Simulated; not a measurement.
# GaH2OF (charge +1): geometry relaxation

The run: geometry relaxation of GaH2OF, charge +1, multiplicity 2. Method and program: wB97X-V/def2-SVP, UKS.

The geometry comes from this level: PBE0-D4/def2-TZVP. Figures and captions count atoms from 1; the log counts them from 0 in places.

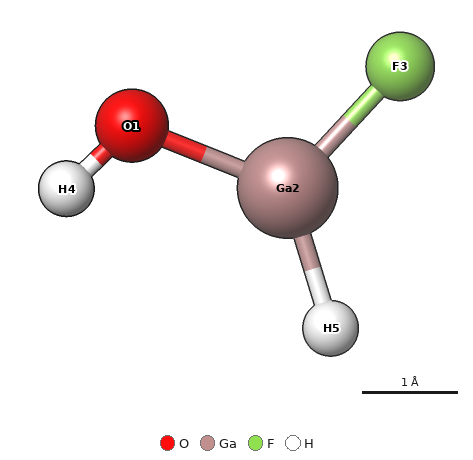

**Figure 1.** The structure as given in the input (ball-and-stick view, seen on its broad side; atoms are numbered from 1 in the order of the input). Sticks mark near contacts. Bond lengths as drawn: F–Ga 1.75 Å, Ga–H 1.54 Å, Ga–O 1.77 Å and H–O 0.96 Å.

## Input
```yaml
crystal:
  periodic: [false, false, false]
  atoms:
    - symbol: O
      position_ang: [-1.130400, -0.588700, -0.283800]
    - symbol: Ga
      position_ang: [0.383700, 0.280500, 0.015600]
    - symbol: F
      position_ang: [0.438300, 1.777800, -0.881200]
    - symbol: H
      position_ang: [-1.210600, -1.420700, 0.187200]
    - symbol: H
      position_ang: [1.569000, -0.122600, 0.920900]
basis:
  gaussian:
    orbitals: def2-SVP
total_charge: 1
magnetization:
  spin_polarized: true
  initial_magnetization: 1
hamiltonian:
  xc: {name: wB97X-V}
relax: {}
```

Hardware: 1 thread of AMD EPYC (Zen 5), 32 GiB of memory available, shared host.

Launched with:
```bash
dft run job.yaml --threads 1 --pin off --max-ram 3480MiB --events-out events.jsonl --progress --plain --runs-dir runs
```

## The program's output
```
The last accepted step is kept in runs//last_step.txt (removed where the run ends without a failure and the disk answers)
Functional definition: wB97X-V
  name "wB97X-V"
  parameter omega = 0.3/bohr
  parameter cx = 0.167
  parameter cx1 = 0.603
  parameter cx2 = 1.194
  parameter css0 = 0.556
  parameter css1 = -0.257
  parameter cos0 = 1.219
  parameter cos1 = -1.850
  parameter b = 6.0
  parameter c = 0.01
  exchange = spin_sum(e_x_unif_sr(omega)*poly(b97_u_x, 1 - cx, cx1, cx2)) + cx*exact_x_sr(omega) + exact_x_lr(omega)
  correlation = spin_sum(e_c_pw_same_spin*poly(b97_u_same, css0, css1))
      + integral(e_c_pw_opposite_spin*poly(b97_u_opposite, cos0, cos1)) + vv10(b, c)
726 factors; integrals over basis functions are off by at most 2.5e-4 eV
189 factors; integrals over basis functions are off by at most 2.1e-6 eV
mean field evaluation 1: about -57128.2944 eV, gradient 6.9e1 eV
mean field evaluation 2: about -57083.0551 eV, gradient 1.3e2 eV
mean field evaluation 4: about -57146.7533 eV, gradient 6.1e0 eV
mean field evaluation 8: about -57147.1119 eV, gradient 8.0e-1 eV
mean field evaluation 16: about -57147.1402 eV, gradient 9.9e-3 eV
mean field evaluation 32: about -57147.1449 eV, gradient 6.1e-3 eV
mean field -57147.14491090 eV, -2100.1188397494 hartree, gradient 3.7e-6 eV, S^2 0.769088; 4 other end points of the search recorded, 0 dependent functions left out
the calculation of the forces begins
reference -57147.14490923 eV, -2100.1188396882 hartree; 25, 24 occupied and 45, 46 virtual orbitals, 726 factors
relax step   1: F+E_penalty+E_count = -57147.14491090 eV  Δ(F+E_penalty+E_count) = +0.000e0 eV  max|allowed force component| = 3.220e0 eV/Å  Δτ_max = 0.0000 Å  (238 SCF iters, accepted)
these checks for a lower state are left out or cut short: starts, cluster_reference, orbital_swaps, neighbouring_geometries, increment
726 factors; integrals over basis functions are off by at most 2.8e-4 eV
189 factors; integrals over basis functions are off by at most 2.0e-6 eV
mean field evaluation 64: about -57146.8560 eV, gradient 1.2e1 eV
mean field -57147.52978051 eV, -2100.1329834467 hartree, gradient 2.1e-5 eV, S^2 0.757386; 1 other end points of the search recorded, 0 dependent functions left out
[... from here on the field's lines of each further geometry are left out, up to the last ...]
relax step   2: F+E_penalty+E_count = -57147.52978051 eV  Δ(F+E_penalty+E_count) = -3.849e-1 eV  max|allowed force component| = 2.447e0 eV/Å  Δτ_max = 0.1950 Å  (91 SCF iters, accepted)
relax step   3: F+E_penalty+E_count = -57147.74607501 eV  Δ(F+E_penalty+E_count) = -2.163e-1 eV  max|allowed force component| = 2.722e0 eV/Å  Δτ_max = 0.1986 Å  (66 SCF iters, accepted)
relax step   4: F+E_penalty+E_count = -57148.13342833 eV  Δ(F+E_penalty+E_count) = -3.874e-1 eV  max|allowed force component| = 3.395e-1 eV/Å  Δτ_max = 0.1978 Å  (48 SCF iters, accepted)
relax step   5: F+E_penalty+E_count = -57148.15253936 eV  Δ(F+E_penalty+E_count) = -1.911e-2 eV  max|allowed force component| = 6.937e-1 eV/Å  Δτ_max = 0.0881 Å  (49 SCF iters, accepted)
relax step   6: F+E_penalty+E_count = -57148.16268976 eV  Δ(F+E_penalty+E_count) = -1.015e-2 eV  max|allowed force component| = 6.177e-1 eV/Å  Δτ_max = 0.0339 Å  (43 SCF iters, accepted)
relax step   7: F+E_penalty+E_count = -57148.14355003 eV  Δ(F+E_penalty+E_count) = +1.914e-2 eV  max|allowed force component| = 1.525e0 eV/Å  Δτ_max = 0.1967 Å  (50 SCF iters, rejected (line search))
relax step   8: F+E_penalty+E_count = -57148.18399911 eV  Δ(F+E_penalty+E_count) = -2.131e-2 eV  max|allowed force component| = 1.481e-1 eV/Å  Δτ_max = 0.0962 Å  (43 SCF iters, accepted)
relax step   9: F+E_penalty+E_count = -57148.19265859 eV  Δ(F+E_penalty+E_count) = -8.659e-3 eV  max|allowed force component| = 7.373e-2 eV/Å  Δτ_max = 0.1000 Å  (74 SCF iters, accepted)
relax step  10: F+E_penalty+E_count = -57148.19164761 eV  Δ(F+E_penalty+E_count) = +1.011e-3 eV  max|allowed force component| = 2.038e-1 eV/Å  Δτ_max = 0.0662 Å  (70 SCF iters, rejected (line search))
relax step  11: F+E_penalty+E_count = -57148.19431851 eV  Δ(F+E_penalty+E_count) = -1.660e-3 eV  max|allowed force component| = 4.448e-2 eV/Å  Δτ_max = 0.0331 Å  (41 SCF iters, accepted)
relax step  12: F+E_penalty+E_count = -57148.19562248 eV  Δ(F+E_penalty+E_count) = -1.304e-3 eV  max|allowed force component| = 7.710e-3 eV/Å  Δτ_max = 0.0472 Å  (41 SCF iters, accepted)
relax step  13: F+E_penalty+E_count = -57148.19562930 eV  Δ(F+E_penalty+E_count) = -6.820e-6 eV  max|allowed force component| = 4.759e-2 eV/Å  Δτ_max = 0.0280 Å  (43 SCF iters, accepted)
the calculation of the forces begins
reference -57148.19581558 eV, -2100.1574597843 hartree; 25, 24 occupied and 45, 46 virtual orbitals, 726 factors
relax step  14: F+E_penalty+E_count = -57148.19581732 eV  Δ(F+E_penalty+E_count) = -1.880e-4 eV  max|allowed force component| = 3.148e-3 eV/Å  Δτ_max = 0.0065 Å  (43 SCF iters, accepted)
726 factors; integrals over basis functions are off by at most 7.0e-4 eV
189 factors; integrals over basis functions are off by at most 1.8e-6 eV
mean field evaluation 192: about -57147.9297 eV, gradient 5.5e-1 eV
```

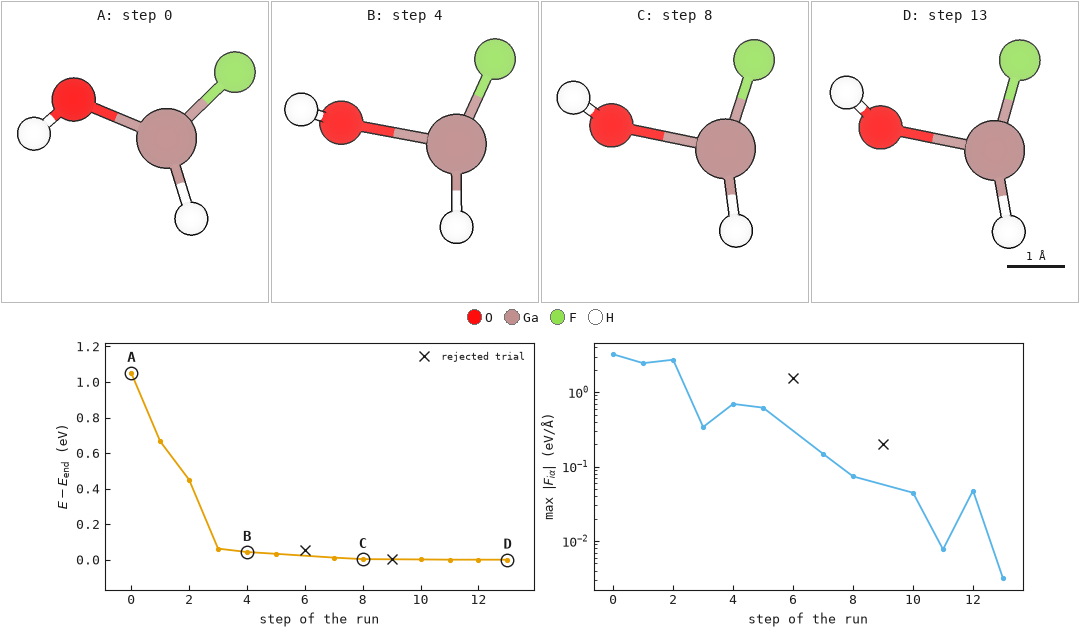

**Figure 2.** Frames of the relaxation (ball-and-stick view, seen at a tilt) above the curves, on which the letters mark them (the first geometry is step 0 here and step 1 in the log).

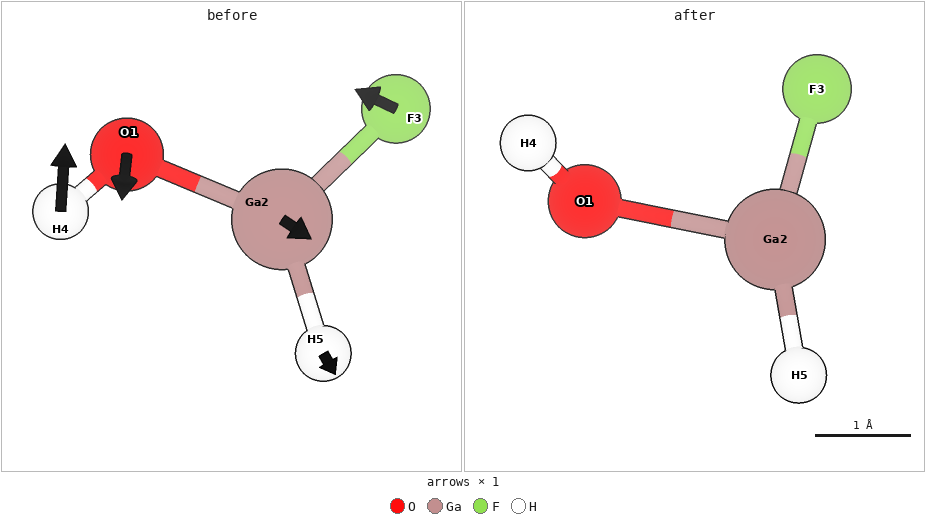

**Figure 3.** Before (left) and after (right) the relaxation, at one scale (ball-and-stick view, seen at a tilt). The black arrows give the displacements, at true length. H4 moves most after the best rigid fit: 0.73 Å. Largest moves by element: H 0.73 Å, O 0.53 Å, F 0.50 Å, Ga 0.38 Å. Distances before and after: O1–Ga2 1.771 → 2.067 Å, Ga2–F3 1.746 → 1.705 Å, O1–H4 0.959 → 0.991 Å, Ga2–H5 1.545 → 1.516 Å. Among the angles that change: F3–Ga2–H5 120.0° → 155.5°, O1–Ga2–F3 111.1° → 91.8°, O1–Ga2–H5 128.8° → 112.7°. The energy falls by 1.051 eV in 13 geometry steps. The largest force component goes from 3.2 to 0.0031 eV/Å. The line search rejected the trial steps at points 6, 9 (counted from 0) and went back. (Atoms are counted from 1 in the order of the input.)

```
mean field -57148.19581732 eV, -2100.1574598479 hartree, gradient 1.3e-5 eV, S^2 0.752720; 3 other end points of the search recorded, 0 dependent functions left out
the calculation of the forces begins
reference -57148.19581558 eV, -2100.1574597843 hartree; 25, 24 occupied and 45, 46 virtual orbitals, 726 factors
Total energy: -57148.19581558 eV, -2100.1574597843 hartree
Atom 0 at    -0.783976    -0.948676    -0.285898 Å, force     0.001895     0.001645     0.001275 eV/Å
Atom 1 at     0.741473     0.393705     0.090369 Å, force     0.000623     0.001441     0.001171 eV/Å
Atom 2 at    -0.047751     1.619587    -0.792916 Å, force    -0.000002    -0.000572    -0.000627 eV/Å
Atom 3 at    -1.722149    -0.929151     0.032922 Å, force    -0.003148    -0.001705    -0.000971 eV/Å
Atom 4 at     1.862402    -0.209165     0.914223 Å, force     0.000632    -0.000809    -0.000849 eV/Å
Dipole moment:    -0.196797    -0.649422     0.485636 e Å
```

## Trajectory as extended XYZ (Å, eV, eV/Å), 14 frames, from step=1 to step=14
```
5
Properties=species:S:1:pos:R:3:forces:R:3 step=1 energy=-57147.14491
O    -1.1304   -0.5887   -0.2838   -0.4739  -0.5356  -0.4930
Ga    0.3837    0.2805    0.0156    1.3877   3.2197  -0.9135
F     0.4383    1.7778   -0.8812   -0.0515  -0.8580   0.5637
H    -1.2106   -1.4207    0.1872   -1.0265  -1.2287   0.5813
H     1.5690   -0.1226    0.9209    0.1642  -0.5974   0.2616
5
Properties=species:S:1:pos:R:3:forces:R:3 step=2 energy=-57147.52978
O    -1.0294   -0.7039   -0.4044   -1.3048  -2.4469   1.1765
Ga    0.3791    0.3871    0.0398    2.3743   2.0337  -0.0708
F     0.4323    1.8451   -0.8827   -0.3686  -0.4908   0.3622
H    -1.3011   -1.4033    0.3087   -0.0691   1.0857  -1.3045
H     1.5691   -0.1986    0.8972   -0.6318  -0.1817  -0.1634
5
Properties=species:S:1:pos:R:3:forces:R:3 step=3 energy=-57147.74608
O    -0.9247   -0.8628   -0.4612   -1.8042  -1.5868   2.7018
Ga    0.5126    0.4469   -0.0074    1.2307   0.6469   0.1166
F     0.3495    1.9327   -0.8630   -0.3009  -0.6409   0.2570
H    -1.4647   -1.3384    0.3753    1.4888   1.4401  -2.7216
H     1.5774   -0.2522    0.9150   -0.6144   0.1406  -0.3538
5
Properties=species:S:1:pos:R:3:forces:R:3 step=4 energy=-57148.13343
O    -0.8639   -0.8748   -0.3638    0.3395   0.1757  -0.2541
Ga    0.6840    0.4695   -0.0148    0.0759   0.0337   0.2728
F     0.1667    1.8569   -0.8622    0.0060  -0.2837   0.0564
H    -1.5435   -1.2254    0.2538   -0.3232  -0.0737   0.1904
H     1.6067   -0.2999    0.9456   -0.0981   0.1479  -0.2654
5
Properties=species:S:1:pos:R:3:forces:R:3 step=5 energy=-57148.15254
O    -0.8224   -0.9024   -0.3359    0.6601   0.2918  -0.4561
Ga    0.6837    0.4810    0.0313    0.1391  -0.1596   0.1142
F     0.1284    1.8147   -0.8649   -0.0597  -0.0725   0.0194
H    -1.5875   -1.1661    0.2057   -0.6937  -0.1986   0.4135
H     1.6479   -0.3009    0.9225   -0.0458   0.1389  -0.0910
5
Properties=species:S:1:pos:R:3:forces:R:3 step=6 energy=-57148.16269
O    -0.8262   -0.8947   -0.3388    0.6088   0.2353  -0.3817
Ga    0.6978    0.4703    0.0363    0.0806  -0.1607   0.1117
F     0.1076    1.7892   -0.8570   -0.0592  -0.0126  -0.0150
H    -1.6040   -1.1494    0.1923   -0.6177  -0.1564   0.3513
H     1.6747   -0.2890    0.9259   -0.0125   0.0944  -0.0664
5
Properties=species:S:1:pos:R:3:forces:R:3 step=7 energy=-57148.14355 accepted=F
O    -0.7614   -0.9344   -0.2974   -1.5253  -0.0849   0.6379
Ga    0.7329    0.4540    0.0992   -0.3255   0.2357  -0.4679
F     0.0030    1.6931   -0.8412    0.2301  -0.3627   0.3601
H    -1.7135   -1.0201    0.0926    1.5142   0.1488  -0.6397
H     1.7890   -0.2662    0.9056    0.1065   0.0631   0.1095
5
Properties=species:S:1:pos:R:3:forces:R:3 step=8 energy=-57148.18400
O    -0.8198   -0.8903   -0.3403    0.0203  -0.0197   0.0374
Ga    0.7239    0.4337    0.0572   -0.0906   0.1088  -0.0701
F     0.0485    1.7226   -0.8351    0.0556  -0.1481   0.0973
H    -1.6605   -1.0860    0.1472   -0.0057   0.0445  -0.0438
H     1.7580   -0.2537    0.9297    0.0204   0.0145  -0.0207
5
Properties=species:S:1:pos:R:3:forces:R:3 step=9 energy=-57148.19266
O    -0.7979   -0.9175   -0.3078   -0.0536  -0.0250   0.0284
Ga    0.7322    0.4195    0.0750    0.0470  -0.0737   0.0557
F     0.0063    1.6737   -0.8155   -0.0444   0.0493  -0.0345
H    -1.7025   -1.0174    0.0877    0.0549   0.0331  -0.0368
H     1.8120   -0.2319    0.9193   -0.0039   0.0164  -0.0128
5
Properties=species:S:1:pos:R:3:forces:R:3 step=10 energy=-57148.19165 accepted=F
O    -0.7939   -0.9562   -0.2784    0.0297   0.0240  -0.0274
Ga    0.7267    0.3948    0.0855   -0.0717   0.2038  -0.1298
F     0.0000    1.6628   -0.7984   -0.0024  -0.1532   0.0657
H    -1.7299   -0.9741    0.0459   -0.0182   0.0130   0.0148
H     1.8472   -0.2010    0.9041    0.0626  -0.0877   0.0766
5
Properties=species:S:1:pos:R:3:forces:R:3 step=11 energy=-57148.19432
O    -0.7928   -0.9255   -0.3017   -0.0414  -0.0188   0.0217
Ga    0.7370    0.4118    0.0800    0.0118  -0.0412   0.0273
F    -0.0125    1.6553   -0.8086   -0.0226   0.0289  -0.0184
H    -1.7100   -0.9902    0.0705    0.0445   0.0229  -0.0268
H     1.8283   -0.2252    0.9185    0.0077   0.0082  -0.0039
5
Properties=species:S:1:pos:R:3:forces:R:3 step=12 energy=-57148.19562
O    -0.7857   -0.9431   -0.2899   -0.0056  -0.0021   0.0003
Ga    0.7382    0.4004    0.0868    0.0077   0.0000   0.0003
F    -0.0336    1.6349   -0.7989   -0.0074  -0.0020  -0.0002
H    -1.7180   -0.9506    0.0462   -0.0014   0.0037  -0.0042
H     1.8490   -0.2154    0.9145    0.0066   0.0004   0.0038
5
Properties=species:S:1:pos:R:3:forces:R:3 step=13 energy=-57148.19563
O    -0.7839   -0.9502   -0.2844   -0.0425   0.0000   0.0089
Ga    0.7445    0.3911    0.0853   -0.0144   0.0134   0.0275
F    -0.0491    1.6200   -0.7901    0.0054  -0.0071  -0.0100
H    -1.7242   -0.9277    0.0314    0.0476   0.0000  -0.0130
H     1.8628   -0.2069    0.9164    0.0039  -0.0063  -0.0133
5
Properties=species:S:1:pos:R:3:forces:R:3 step=14 energy=-57148.19582
O    -0.7840   -0.9487   -0.2859    0.0019   0.0016   0.0013
Ga    0.7415    0.3937    0.0904    0.0006   0.0014   0.0012
F    -0.0478    1.6196   -0.7929    0.0000  -0.0006  -0.0006
H    -1.7221   -0.9292    0.0329   -0.0031  -0.0017  -0.0010
H     1.8624   -0.2092    0.9142    0.0006  -0.0008  -0.0008
```

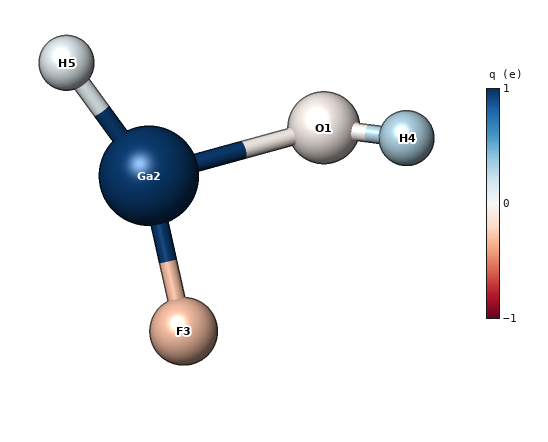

**Figure 4.** Mulliken charges, as the colour of each atom (ball-and-stick view, seen at a tilt; atoms are numbered from 1 in the order of the input). By element: O −0.05, Ga +0.96, F −0.30 and H +0.09 to +0.30 e.

## Results in brief

| quantity | value |
| --- | --- |
| outcome | converged |
| total energy | −2100.157460 hartree |
| basis functions | 70 |
| largest force | 0.004 eV/Å |
| ⟨S²⟩ | 0.753 |
| SCF solution under orbital rotations | stable |
| wall time | 65 s |
| peak memory | 0.32 GiB |
